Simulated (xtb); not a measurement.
Energy and gradient calculation of MoN$_{3}$H$_{4}$Cl

MoN$_{3}$H$_{4}$Cl, SMILES [NH]=[Mo](=[NH])([NH2])[Cl], computed with GFN0-xTB (xtb 6.7.1).

A bond length was changed on purpose from its optimised value.

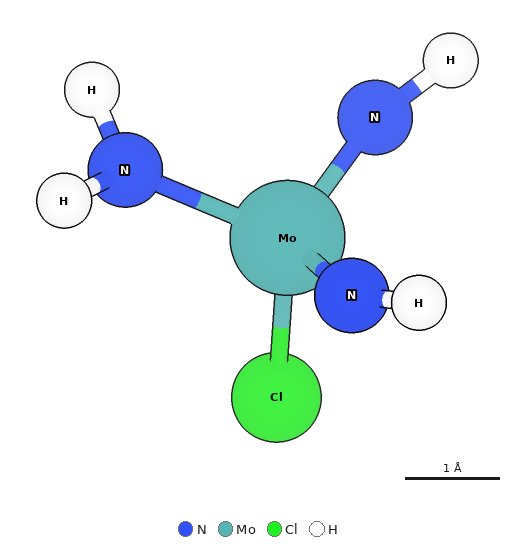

*The structure as given in the input (ball-and-stick view, seen at a tilt). Sticks mark near contacts.*

Bond lengths as drawn: Cl–Mo 2.29 Å, H–N 1.01 to 1.31 Å and Mo–N 1.72 to 1.93 Å.

The input (mol.coord)
```
$coord
     -1.539945377862      3.439617131082      0.239913959604  n
     -0.245105037268      0.713309251084     -0.980471171679  mo
      2.970452936395      0.557973763640     -0.495567448100  n
     -1.742146073197     -2.085375139487      0.803808235192  n
     -1.016869186566      0.593122669558     -5.242559473160  cl
     -1.471537292151      5.168338589889      1.050606467069  h
      4.667426996309      1.245834073004      0.049618538854  h
     -0.453345297298     -4.085398908828      1.496852063316  h
     -3.381483486310     -1.942133899240      1.765678832627  h
$end
```

File .CHRG
```
0
```

File .UHF
```
0
```

Launch command:
```bash
xtb mol.coord --grad --json --gfn 0 > xtb.out 2> xtb.err
```

The program's output
```
* xtb version 6.7.1
   ID    Z sym.   atoms
    1    7 n      1, 3, 4
    2   42 mo     2
    3   17 cl     5
    4    1 h      6-9

           -------------------------------------------------
          |                Calculation Setup                |
           -------------------------------------------------

          program call               : xtb mol.coord --grad --json --gfn 0
          coordinate file            : mol.coord
          omp threads                :                     1

           -------------------------------------------------
          |                 G F N 0 - x T B                 |
           -------------------------------------------------

      * Hamiltonian:
        H0-scaling (s, p, d)           2.000000    2.486800    2.270000
        zeta-weighting                 1.000000
      * Dispersion:
        s8                             2.850000
        a1                             0.800000
        a2                             4.600000
        s9                             0.000000
      * Repulsion:
        kExp                           1.500000
        rExp                           1.000000
      * Coulomb:
        alpha                          0.000000
        third order                    atomic
        anisotropic                    false
      * Polar bond correction:
        rad-shift                      0.053700
        strength                      -0.012900
        en-exp                         3.484700
        en-scale                       0.509700

          ...................................................
          :                      SETUP                      :
          :.................................................:
          :  # basis functions                  40          :
          :  # atomic orbitals                  38          :
          :  # shells                           20          :
          :  # electrons                        32          :
          :  electronic temp.          300.0000000     K    :
          :  accuracy                    1.0000000          :
          :  -> integral cutoff          0.2500000E+02      :
          :  -> integral neglect         0.1000000E-07      :
          ...................................................
  Checking positiv definite overlap ...  done.

         #    Occupation            Energy/Eh            Energy/eV
      -------------------------------------------------------------
         1        2.0000           -0.9769872             -26.5852
       ...           ...                  ...                  ...
        10        2.0000           -0.4697647             -12.7829
        11        2.0000           -0.4681286             -12.7384
        12        2.0000           -0.4621058             -12.5745
        13        2.0000           -0.4581721             -12.4675
        14        2.0000           -0.4544493             -12.3662
        15        2.0000           -0.4419597             -12.0263
        16        2.0000           -0.4408769             -11.9969 (HOMO)
        17                         -0.2624946              -7.1428 (LUMO)
        18                         -0.2539677              -6.9108
        19                         -0.2236580              -6.0860
        20                         -0.2138462              -5.8191
        21                         -0.2022085              -5.5024
       ...                                ...                  ...
        38                          0.9262824              25.2054
      -------------------------------------------------------------
                  HL-Gap            0.1783823 Eh            4.8540 eV
             Fermi-level            0.0000000 Eh            0.0000 eV

 EHT (total)                   0 d,  0 h,  0 min,  0.002 sec
 EHT setup                      ...        0 min,  0.000 sec (  3.028%)
 Coordination number            ...        0 min,  0.000 sec (  1.398%)
 EEQ model density              ...        0 min,  0.000 sec (  1.209%)
 D4 Dispersion                  ...        0 min,  0.000 sec (  4.352%)
 Integral evaluation            ...        0 min,  0.001 sec ( 28.906%)
 Cholesky factorization         ...        0 min,  0.000 sec (  1.271%)
 Zeroth order Hamiltonian       ...        0 min,  0.000 sec ( 11.239%)
 Gradient calculation           ...        0 min,  0.001 sec ( 46.061%)

         :::::::::::::::::::::::::::::::::::::::::::::::::::::
         ::                     SUMMARY                     ::
         :::::::::::::::::::::::::::::::::::::::::::::::::::::
         :: total energy             -17.776664764272 Eh    ::
         :: gradient norm              0.124989652225 Eh/a0 ::
         :: HOMO-LUMO gap              4.854029355489 eV    ::
         ::.................................................::
         :: H0 energy                -17.619070363538 Eh    ::
         :: repulsion energy           0.141766264741 Eh    ::
         :: electrostat energy        -0.296281036306 Eh    ::
         :: -> Gsolv                   0.000000000000 Eh    ::
         ::    -> Gsasa                0.000000000000 Eh    ::
         ::    -> Gshift               0.000000000000 Eh    ::
         :: dispersion energy         -0.003079629169 Eh    ::
         :: short-range corr.          0.000000000000 Eh    ::
         :: add. restraining           0.000000000000 Eh    ::
         :: total charge               0.000000000000 e     ::
         :::::::::::::::::::::::::::::::::::::::::::::::::::::

           -------------------------------------------------
          |                Property Printout                |
           -------------------------------------------------

    * Orbital Energies and Occupations

         #    Occupation            Energy/Eh            Energy/eV
      -------------------------------------------------------------
         1        2.0000           -0.9769872             -26.5852
       ...           ...                  ...                  ...
         4        2.0000           -0.6858310             -18.6624
         5        2.0000           -0.5488359             -14.9346
         6        2.0000           -0.5291860             -14.3999
         7        2.0000           -0.5256185             -14.3028
         8        2.0000           -0.5001487             -13.6097
         9        2.0000           -0.4709251             -12.8145
        10        2.0000           -0.4697647             -12.7829
        11        2.0000           -0.4681286             -12.7384
        12        2.0000           -0.4621058             -12.5745
        13        2.0000           -0.4581721             -12.4675
        14        2.0000           -0.4544493             -12.3662
        15        2.0000           -0.4419597             -12.0263
        16        2.0000           -0.4408769             -11.9969 (HOMO)
        17                         -0.2624946              -7.1428 (LUMO)
        18                         -0.2539677              -6.9108
        19                         -0.2236580              -6.0860
        20                         -0.2138462              -5.8191
        21                         -0.2022085              -5.5024
        22                         -0.1837909              -5.0012
        23                         -0.1417252              -3.8565
        24                         -0.1358645              -3.6971
        25                         -0.1203835              -3.2758
        26                         -0.0659211              -1.7938
        27                         -0.0630650              -1.7161
       ...                                ...                  ...
        38                          0.9262824              25.2054
      -------------------------------------------------------------
                  HL-Gap            0.1783823 Eh            4.8540 eV
             Fermi-level            0.0000000 Eh            0.0000 eV

     #   Z          covCN         q      C6AA      α(0)
     1   7 n        1.717    -0.843    47.207    10.198
     2  42 mo       3.408     0.847   332.939    44.342
     3   7 n        1.717    -0.834    46.800    10.154
     4   7 n        2.304    -0.884    46.336    10.173
     5  17 cl       0.835    -0.086    99.810    15.271
     6   1 h        0.861     0.494     0.340     0.914
     7   1 h        0.861     0.492     0.343     0.918
     8   1 h        0.590     0.357     0.692     1.365
     9   1 h        0.863     0.457     0.388     0.976

 Mol. C6AA /au·bohr⁶  :       2556.689138
 Mol. C8AA /au·bohr⁸  :     129321.341768
 Mol. α(0) /au        :         94.310204

Wiberg/Mayer (AO) data.
largest (>0.10) Wiberg bond orders for each atom

 ---------------------------------------------------------------------------
     #   Z sym  total        # sym  WBO       # sym  WBO       # sym  WBO
 ---------------------------------------------------------------------------
     1   7 n    2.630 --     2 mo   1.583     6 h    0.944
     2  42 mo   4.967 --     3 n    1.583     1 n    1.583     4 n    0.904
                             5 cl   0.775
     3   7 n    2.628 --     2 mo   1.583     7 h    0.944
     4   7 n    2.852 --     9 h    0.949     8 h    0.928     2 mo   0.904
     5  17 cl   0.863 --     2 mo   0.775
     6   1 h    0.979 --     1 n    0.944
     7   1 h    0.979 --     3 n    0.944
     8   1 h    0.971 --     4 n    0.928
     9   1 h    0.975 --     4 n    0.949
 ---------------------------------------------------------------------------

Topologies differ in total number of bonds
Writing topology from bond orders to xtbtopo.mol

 dipole moment from electron density (au)
     X       Y       Z
  -0.8627  -1.3268   0.2593  total (Debye):    4.076

           -------------------------------------------------
          | TOTAL ENERGY              -17.776664764272 Eh   |
          | GRADIENT NORM               0.124989652225 Eh/α |
          | HOMO-LUMO GAP               4.854029355489 eV   |
           -------------------------------------------------

------------------------------------------------------------------------
------------------------------------------------------------------------
 total:
 *  cpu-time:     0 d,  0 h,  0 min,  0.009 sec
 * ratio c/w:     1.000 speedup
 SCF:
 *  cpu-time:     0 d,  0 h,  0 min,  0.002 sec
 * ratio c/w:     0.999 speedup
```

Standard error
```
normal termination of xtb
```

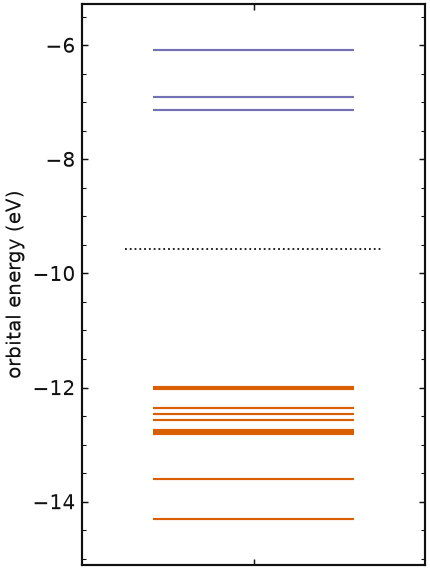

*Orbital energies near the frontier; the dotted line parts filled from empty levels, and levels within 0.02 eV of each other stand side by side.*

Highest filled −12.00 eV, lowest empty −7.14 eV, 4.86 eV apart.

Key numbers

- outcome: converged
- electrons treated: 32
- total energy: −17.776665 hartree
- dispersion energy: −0.003080 hartree
- basis functions: 40
- largest force: 4.420 eV/Å
- HOMO: −12.00 eV
- LUMO: −7.14 eV
- dipole moment: 4.08 D
- hardware: 1 thread of Intel Xeon (Granite Rapids), 120 GiB of memory available, shared host
- peak memory: 0.068 GiB
